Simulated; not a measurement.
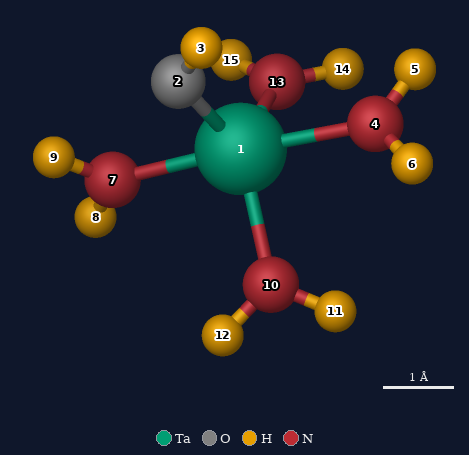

Figure 1. The input geometry (ball-and-stick view, seen at a tilt; atoms are numbered from 1 in the order of the input). Sticks mark near contacts.

# Molecular dynamics of TaN₄H₉O (part 1 of 2)

The run: molecular dynamics of TaN₄H₉O. Method and program: RHF/def2-SVP.

One setting was made poor on purpose. It belongs to a series of runs on one base structure; here: dynamics from the start. Figures and captions count atoms from 1; the log counts them from 0 in places.

**Input**
```yaml
crystal:
  periodic: [false, false, false]
  atoms:
    - { symbol: Ta, position_ang: [-0.002024, -0.036775, -0.011792] }
    - { symbol: O, position_ang: [1.923643, -0.056756, -0.096512] }
    - { symbol: H, position_ang: [2.581967, -0.063328, 0.578272] }
    - { symbol: "N", position_ang: [-0.174958, -0.042223, 2.034873] }
    - { symbol: H, position_ang: [-0.229659, -0.857433, 2.619319] }
    - { symbol: H, position_ang: [-0.203272, 0.770855, 2.624263] }
    - { symbol: "N", position_ang: [-0.011596, -0.037346, -2.042219] }
    - { symbol: H, position_ang: [-0.789863, -0.033708, -2.676935] }
    - { symbol: H, position_ang: [0.84487, -0.044938, -2.569056] }
    - { symbol: "N", position_ang: [-0.961892, 1.72314, 0.057715] }
    - { symbol: H, position_ang: [-1.480694, 2.070192, 0.841705] }
    - { symbol: H, position_ang: [-1.026148, 2.352039, -0.720139] }
    - { symbol: "N", position_ang: [-1.008775, -1.771103, 0.049462] }
    - { symbol: H, position_ang: [-1.53642, -2.107978, 0.831961] }
    - { symbol: H, position_ang: [-1.088079, -2.395439, -0.730618] }
basis:
  gaussian: { orbitals: def2-SVP }
hamiltonian:
  xc: hf
md:
  timestep: 2.0
  n_steps: 40
  ensemble: nvt_nose_hoover
  temperature: 1000.0
  initial_velocities: maxwell_boltzmann
  seed: 968862
```

Run on 2 threads of Arm Neoverse V2, 24 GiB of memory available, shared host.

Launch command:
```bash
dft run input.yaml --threads 2 --pin off --max-ram 3072MiB --backend cpu --events-out ev --progress --plain --runs-dir out
```

**Log**
```
Engine: dft, aarch64-unknown-linux-gnu
Functional definition: HF
  exchange = exact_x
  correlation = 0
1624 factors; integrals over basis functions are off by at most 3.7e-4 eV
mean field evaluation 1: about -9628.4664 eV, gradient 7.0e1 eV
mean field evaluation 2: about -9628.6692 eV, gradient 7.1e1 eV
mean field evaluation 4: about -9638.5070 eV, gradient 5.3e0 eV
mean field evaluation 8: about -9638.6172 eV, gradient 4.3e-1 eV
mean field -9638.61776135 eV, -354.2126694400 hartree, gradient 4.1e-5 eV, S^2 0.000000; 0 other end points of the search recorded, 0 dependent functions left out
the calculation of the forces begins
reference -9638.61776135 eV, -354.2126694400 hartree; 29, 29 occupied and 118, 118 virtual orbitals, 1624 factors
md step     0: t =     0.00 fs  T =  1000.0 K  F+E_penalty+E_count = -9638.61776135 eV  E_kin = 1.680380 eV  conserved = -9636.93738137 eV  (39 SCF iters)
these checks for a lower state are left out or cut short: starts, cluster_reference, orbital_swaps, neighbouring_geometries, increment
1624 factors; integrals over basis functions are off by at most 4.8e-4 eV
mean field evaluation 16: about -9638.0839 eV, gradient 1.3e0 eV
mean field -9638.09051406 eV, -354.1932934592 hartree, gradient 8.0e-6 eV, S^2 0.000000; 0 other end points of the search recorded, 0 dependent functions left out
[... from here on the field's lines of each further geometry are left out, up to the last ...]
md step     1: t =     2.00 fs  T =   798.8 K  F+E_penalty+E_count = -9638.09051406 eV  E_kin = 1.342290 eV  conserved = -9636.74825141 eV  (38 SCF iters)
md step     2: t =     4.00 fs  T =   764.6 K  F+E_penalty+E_count = -9638.14758279 eV  E_kin = 1.284860 eV  conserved = -9636.86296414 eV  (38 SCF iters)
md step     3: t =     6.00 fs  T =   583.1 K  F+E_penalty+E_count = -9637.69008042 eV  E_kin = 0.979895 eV  conserved = -9636.71083365 eV  (38 SCF iters)
md step     4: t =     8.00 fs  T =   588.4 K  F+E_penalty+E_count = -9637.91099002 eV  E_kin = 0.988698 eV  conserved = -9636.92361280 eV  (35 SCF iters)
md step     5: t =    10.00 fs  T =   426.7 K  F+E_penalty+E_count = -9637.51226567 eV  E_kin = 0.717096 eV  conserved = -9636.79735614 eV  (38 SCF iters)
md step     6: t =    12.00 fs  T =   413.7 K  F+E_penalty+E_count = -9637.57224679 eV  E_kin = 0.695211 eV  conserved = -9636.88026391 eV  (38 SCF iters)
md step     7: t =    14.00 fs  T =   250.0 K  F+E_penalty+E_count = -9637.14762358 eV  E_kin = 0.420019 eV  conserved = -9636.73190918 eV  (36 SCF iters)
md step     8: t =    16.00 fs  T =   333.6 K  F+E_penalty+E_count = -9637.45900566 eV  E_kin = 0.560634 eV  conserved = -9636.90393554 eV  (39 SCF iters)
md step     9: t =    18.00 fs  T =   356.5 K  F+E_penalty+E_count = -9637.39244938 eV  E_kin = 0.599125 eV  conserved = -9636.80068459 eV  (39 SCF iters)
md step    10: t =    20.00 fs  T =   529.0 K  F+E_penalty+E_count = -9637.77336280 eV  E_kin = 0.888930 eV  conserved = -9636.89449190 eV  (37 SCF iters)
md step    11: t =    22.00 fs  T =   487.4 K  F+E_penalty+E_count = -9637.55617615 eV  E_kin = 0.818953 eV  conserved = -9636.75071007 eV  (37 SCF iters)
md step    12: t =    24.00 fs  T =   491.2 K  F+E_penalty+E_count = -9637.68765558 eV  E_kin = 0.825359 eV  conserved = -9636.87943417 eV  (38 SCF iters)
md step    13: t =    26.00 fs  T =   423.1 K  F+E_penalty+E_count = -9637.49817075 eV  E_kin = 0.710910 eV  conserved = -9636.80813509 eV  (39 SCF iters)
md step    14: t =    28.00 fs  T =   532.0 K  F+E_penalty+E_count = -9637.73642890 eV  E_kin = 0.894029 eV  conserved = -9636.86756907 eV  (38 SCF iters)
md step    15: t =    30.00 fs  T =   536.4 K  F+E_penalty+E_count = -9637.65264920 eV  E_kin = 0.901433 eV  conserved = -9636.78154764 eV  (39 SCF iters)
md step    16: t =    32.00 fs  T =   504.0 K  F+E_penalty+E_count = -9637.64952998 eV  E_kin = 0.846899 eV  conserved = -9636.83833688 eV  (39 SCF iters)
md step    17: t =    34.00 fs  T =   395.1 K  F+E_penalty+E_count = -9637.42316400 eV  E_kin = 0.664000 eV  conserved = -9636.79983513 eV  (39 SCF iters)
md step    18: t =    36.00 fs  T =   471.2 K  F+E_penalty+E_count = -9637.59021695 eV  E_kin = 0.791822 eV  conserved = -9636.84422894 eV  (39 SCF iters)
md step    19: t =    38.00 fs  T =   536.4 K  F+E_penalty+E_count = -9637.61720676 eV  E_kin = 0.901347 eV  conserved = -9636.76808347 eV  (38 SCF iters)
md step    20: t =    40.00 fs  T =   594.1 K  F+E_penalty+E_count = -9637.75122504 eV  E_kin = 0.998267 eV  conserved = -9636.81273343 eV  (41 SCF iters)
md step    21: t =    42.00 fs  T =   511.8 K  F+E_penalty+E_count = -9637.58229458 eV  E_kin = 0.860065 eV  conserved = -9636.78973177 eV  (38 SCF iters)
md step    22: t =    44.00 fs  T =   484.3 K  F+E_penalty+E_count = -9637.55471309 eV  E_kin = 0.813807 eV  conserved = -9636.81572196 eV  (38 SCF iters)
md step    23: t =    46.00 fs  T =   487.0 K  F+E_penalty+E_count = -9637.49935550 eV  E_kin = 0.818312 eV  conserved = -9636.76335366 eV  (39 SCF iters)
md step    24: t =    48.00 fs  T =   527.6 K  F+E_penalty+E_count = -9637.52763080 eV  E_kin = 0.886594 eV  conserved = -9636.73155251 eV  (37 SCF iters)
md step    25: t =    50.00 fs  T =   526.2 K  F+E_penalty+E_count = -9637.55690149 eV  E_kin = 0.884225 eV  conserved = -9636.77207498 eV  (38 SCF iters)
md step    26: t =    52.00 fs  T =   470.5 K  F+E_penalty+E_count = -9637.46730809 eV  E_kin = 0.790611 eV  conserved = -9636.78483601 eV  (38 SCF iters)
md step    27: t =    54.00 fs  T =   402.5 K  F+E_penalty+E_count = -9637.28748119 eV  E_kin = 0.676419 eV  conserved = -9636.72717923 eV  (39 SCF iters)
md step    28: t =    56.00 fs  T =   412.0 K  F+E_penalty+E_count = -9637.21313497 eV  E_kin = 0.692375 eV  conserved = -9636.64465521 eV  (37 SCF iters)
md step    29: t =    58.00 fs  T =   470.2 K  F+E_penalty+E_count = -9637.35520733 eV  E_kin = 0.790119 eV  conserved = -9636.69775685 eV  (38 SCF iters)
md step    30: t =    60.00 fs  T =   495.5 K  F+E_penalty+E_count = -9637.41499770 eV  E_kin = 0.832700 eV  conserved = -9636.72490538 eV  (36 SCF iters)
md step    31: t =    62.00 fs  T =   492.6 K  F+E_penalty+E_count = -9637.34277314 eV  E_kin = 0.827814 eV  conserved = -9636.66805189 eV  (37 SCF iters)
md step    32: t =    64.00 fs  T =   454.0 K  F+E_penalty+E_count = -9637.06108726 eV  E_kin = 0.762951 eV  conserved = -9636.46156650 eV  (37 SCF iters)
md step    33: t =    66.00 fs  T =   514.7 K  F+E_penalty+E_count = -9637.21204605 eV  E_kin = 0.864962 eV  conserved = -9636.52139668 eV  (38 SCF iters)
md step    34: t =    68.00 fs  T =   643.2 K  F+E_penalty+E_count = -9637.45854404 eV  E_kin = 1.080811 eV  conserved = -9636.56534594 eV  (38 SCF iters)
md step    35: t =    70.00 fs  T =   733.5 K  F+E_penalty+E_count = -9637.46502099 eV  E_kin = 1.232562 eV  conserved = -9636.43610023 eV  (37 SCF iters)
md step    36: t =    72.00 fs  T =   746.9 K  F+E_penalty+E_count = -9637.08717492 eV  E_kin = 1.255010 eV  conserved = -9636.05316243 eV  (38 SCF iters)
md step    37: t =    74.00 fs  T =   653.6 K  F+E_penalty+E_count = -9636.86120289 eV  E_kin = 1.098329 eV  conserved = -9636.00037102 eV  (38 SCF iters)
md step    38: t =    76.00 fs  T =   832.3 K  F+E_penalty+E_count = -9637.22534705 eV  E_kin = 1.398628 eV  conserved = -9636.08181012 eV  (38 SCF iters)
md step    39: t =    78.00 fs  T =   942.0 K  F+E_penalty+E_count = -9636.76399047 eV  E_kin = 1.582891 eV  conserved = -9635.45711809 eV  (39 SCF iters)
the calculation of the forces begins
reference -9635.78164729 eV, -354.1084441704 hartree; 29, 29 occupied and 118, 118 virtual orbitals, 1624 factors
1624 factors; integrals over basis functions are off by at most 7.4e-4 eV
mean field -9635.78164729 eV, -354.1084441704 hartree, gradient 9.2e-6 eV, S^2 0.000000; 1 other end points of the search recorded, 0 dependent functions left out
the calculation of the forces begins
reference -9635.78164729 eV, -354.1084441704 hartree; 29, 29 occupied and 118, 118 virtual orbitals, 1624 factors
md step    40: t =    80.00 fs  T =  1420.6 K  F+E_penalty+E_count = -9635.78164729 eV  E_kin = 2.387116 eV  conserved = -9633.69795478 eV  (42 SCF iters)
```

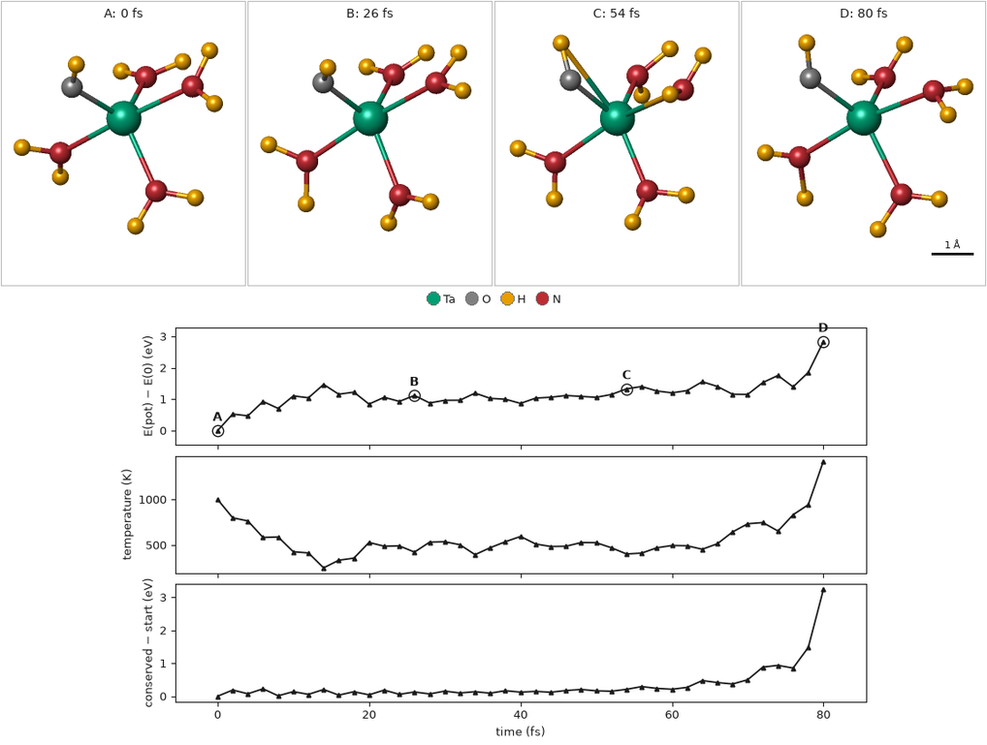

Figure 2. Frames of the molecular dynamics (ball-and-stick, seen at a tilt) above the curves, on which the letters mark them. The trajectory kept here has 41 frames over 80 fs. The temperature starts at 1000 K, ranges from 250 to 1421 K and averages 610 K over the second half. The potential energy ends 2.836 eV above its first value. The conserved quantity stays within 3.2 eV. After an unweighted best fit of the last frame on the first, the root-mean-square displacement is 0.44 Å, and H5 has moved furthest (0.89 Å).

```
Total energy: -9635.78164729 eV, -354.1084441704 hartree
Atom 0 at     0.006465    -0.042316    -0.005828 Å, force    -0.248615     0.263693     0.468832 eV/Å
Atom 1 at     1.941074    -0.319540    -0.112571 Å, force    -0.520400    -0.097886     0.567095 eV/Å
Atom 2 at     2.612197    -0.811577     0.363837 Å, force    -0.714699     0.555955    -0.347578 eV/Å
Atom 3 at    -0.069926     0.185130     2.124899 Å, force     0.494170    -0.337422    -2.272393 eV/Å
Atom 4 at    -0.903648    -0.189282     2.482368 Å, force    -1.151442    -1.000753     0.730104 eV/Å
Atom 5 at    -0.071360     1.101288     2.502891 Å, force     0.568711     0.786406     0.311408 eV/Å
Atom 6 at     0.075981     0.149473    -2.027196 Å, force   -14.764705     2.935020     4.991192 eV/Å
Atom 7 at    -0.928117     0.533746    -2.703685 Å, force     4.941041    -1.802390     3.203267 eV/Å
Atom 8 at     0.748867     0.089702    -2.550941 Å, force     9.647456    -0.891174    -7.669072 eV/Å
Atom 9 at    -1.223768     1.669636     0.023982 Å, force     3.074961    -1.685616    -4.330607 eV/Å
Atom 10 at    -1.747757     1.927778     0.776361 Å, force    -1.624434     1.189903     2.032556 eV/Å
Atom 11 at    -1.292294     2.255962    -0.836176 Å, force    -0.302133    -0.791690     1.825536 eV/Å
Atom 12 at    -1.015391    -1.797161    -0.015522 Å, force     0.381929     1.745476    -3.625155 eV/Å
Atom 13 at    -0.913506    -2.353410     0.754888 Å, force    -0.049989    -1.934946     2.270967 eV/Å
Atom 14 at    -1.177800    -2.348122    -0.894504 Å, force     0.268149     1.065424     1.843848 eV/Å
Dipole moment:    -0.172230    -0.165043    -0.174522 e Å
```

**Trajectory as extended XYZ (Å, eV, eV/Å), 14 of the 41 frames kept, from step=0 to step=40**
```
15
Properties=species:S:1:pos:R:3:forces:R:3 step=0 time_fs=0.0 energy=-9638.61776 temperature=1000.0
Ta   -0.0020   -0.0368   -0.0118    0.0047   0.0008   0.0009
O     1.9236   -0.0568   -0.0965    0.0012  -0.0003   0.0065
H     2.5820   -0.0633    0.5783   -0.0073  -0.0007  -0.0096
N    -0.1750   -0.0422    2.0349   -0.0004   0.0016   0.0022
H    -0.2297   -0.8574    2.6193   -0.0002  -0.0011  -0.0017
H    -0.2033    0.7709    2.6243   -0.0001   0.0008  -0.0013
N    -0.0116   -0.0373   -2.0422    0.0034  -0.0002   0.0035
H    -0.7899   -0.0337   -2.6769    0.0009   0.0003   0.0000
H     0.8449   -0.0449   -2.5691   -0.0008   0.0006  -0.0012
N    -0.9619    1.7231    0.0577   -0.0020  -0.0009   0.0017
H    -1.4807    2.0702    0.8417    0.0008  -0.0002  -0.0010
H    -1.0261    2.3520   -0.7201    0.0004  -0.0007  -0.0005
N    -1.0088   -1.7711    0.0495   -0.0015   0.0001   0.0017
H    -1.5364   -2.1080    0.8320    0.0008  -0.0005  -0.0005
H    -1.0881   -2.3954   -0.7306    0.0001   0.0003  -0.0007
15
Properties=species:S:1:pos:R:3:forces:R:3 step=3 time_fs=6.0 energy=-9637.69008 temperature=583.1
Ta   -0.0059   -0.0383   -0.0132    0.1310  -0.2483  -0.5668
O     1.9151   -0.0860   -0.0840    0.5210   0.2958   0.8031
H     2.3093    0.1597    0.7522    0.1696  -0.3244  -0.6033
N    -0.1050   -0.0627    2.0082   -0.3979  -0.4921   0.1222
H    -0.4051   -0.8026    2.5956    0.1209  -1.0990   0.0526
H    -0.2926    0.6951    2.5831    0.0554   2.0801   1.0020
N     0.0005    0.0191   -2.0035    2.3250  -0.9774   2.3713
H    -0.7482    0.2567   -2.5113   -3.2407   0.8740  -2.7461
H     0.8092   -0.1398   -2.5435    0.7066  -0.0122  -0.7130
N    -0.9512    1.7385   -0.0109    1.0964  -2.1904   3.3607
H    -1.2881    1.9206    0.9424   -0.3890   0.7662  -1.6373
H    -1.3052    2.1819   -0.7894   -1.0165   1.5509  -1.1719
N    -1.0154   -1.7722    0.0717   -0.8198   1.3958   3.5467
H    -1.4711   -2.1450    0.9417    0.9128   0.4376  -2.0611
H    -0.9032   -2.3927   -0.6489   -0.1749  -2.0567  -1.7593
```

The run behind this (15 atoms in its input) took 2.3 min of wall time on 2 threads of Arm Neoverse V2. The machine was shared with other jobs. The program was a development build.
